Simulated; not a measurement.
# Layer-resolved density of states of Sr/Ir(111)

The density of states of Sr/Ir(111), projected onto the atoms of each layer (PBE, 7 × 7 k-points in the plane). Symbols along the top name the layers, the dashed line is the Fermi level. The brightest or darkest 1 % of values share one colour.

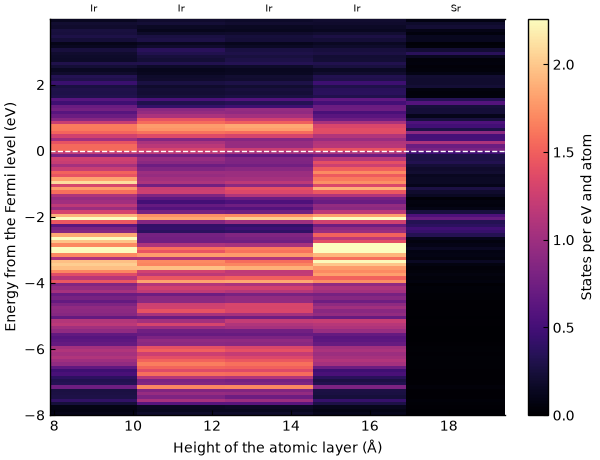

The filled Sr states in this window gather around −2.2 eV: 46 % of them lie within 0.75 eV of it. Within 1 eV of the Fermi level the Ir layer at 9.0 Å has the most states, 1.37 per eV and atom, and the Sr layer at 18.2 Å (one atom a cell, where full layers have four) the fewest, 0.43. There is one Sr atom to 25.5 Å² of surface. Sr sits on the upper face alone, in fcc hollows; whether it would rather sit elsewhere isn't told here. The lower face is bare. Spin–orbit coupling is left out.

Unless a measurement is named, the values are calculated.

Cost of the run (relaxation of atoms and DOS, PBE, SrIr16, 17 atoms, k-mesh 7×7×1, cutoff 420 eV): 5 min of wall time on 4 threads of Arm Neoverse V1, shared host.
